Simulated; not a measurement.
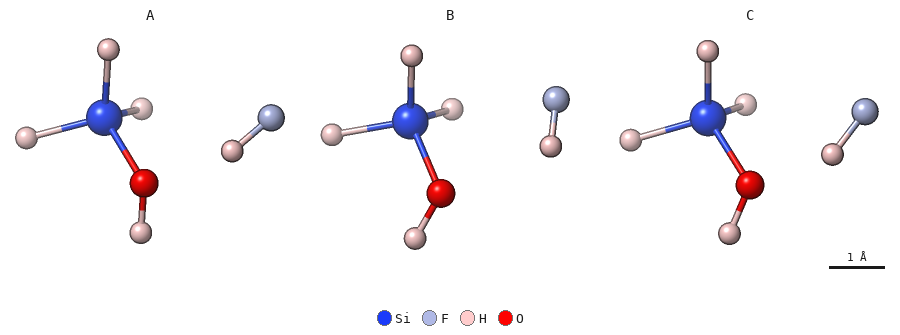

3 geometries from one relaxation of SiH5OF, in shuffled order. The picture is a ball-and-stick view, seen at a tilt.

The run prepares an end point of a later path (reaction) calculation, from a guessed geometry.

Computed with RKS BLYP/6-31G*. Settings: no spin polarisation; force threshold 0.03 eV/Å; at most 50 steps.

Put them in the order of the run, from the start to the converged end.

B, C, A. They are steps 0, 2, 11, at +4.11 kcal/mol, +1.47 kcal/mol relative to the last. An H atom moves most after the best rigid fit: 0.49 Å. By element the largest moves are H 0.49 Å, F 0.47 Å, O 0.20 Å, Si 0.13 Å. Near-neighbour distances that change, for instance: F–H 0.939 → 0.963 Å, O–Si 1.690 → 1.712 Å, H–Si 1.506 → 1.499 Å. Among the angles between lasting bonds that change: H–Si–O 108.6° → 105.4°, H–Si–H 107.2° → 110.4°. Groups turn about O–Si by about 30°. Over 9 accepted moves (11 points after the start) the energy falls by 4.11 kcal/mol. Largest force component: 0.62 eV/Å at the start, 0.015 eV/Å at the end. The line search rejected the trial steps at points 3, 7 of the run.

Limits of the set-up: the start holds two separate molecules, 2.2 Å apart at their closest, whose relative position is a soft coordinate and is computed without a dispersion correction.

Time and hardware: the BLYP/6-31G* relaxation behind this (8 atoms in its input) took 21 s (wall time) on one thread of Arm Neoverse V1, with a peak memory of 0.12 GiB. The command was `dft run input.yaml --threads 1 --pin off --max-ram 2048MiB --backend cpu --events-out ev --progress --plain --runs-dir out`. The host was shared, so the time is rough. The program was a development build.
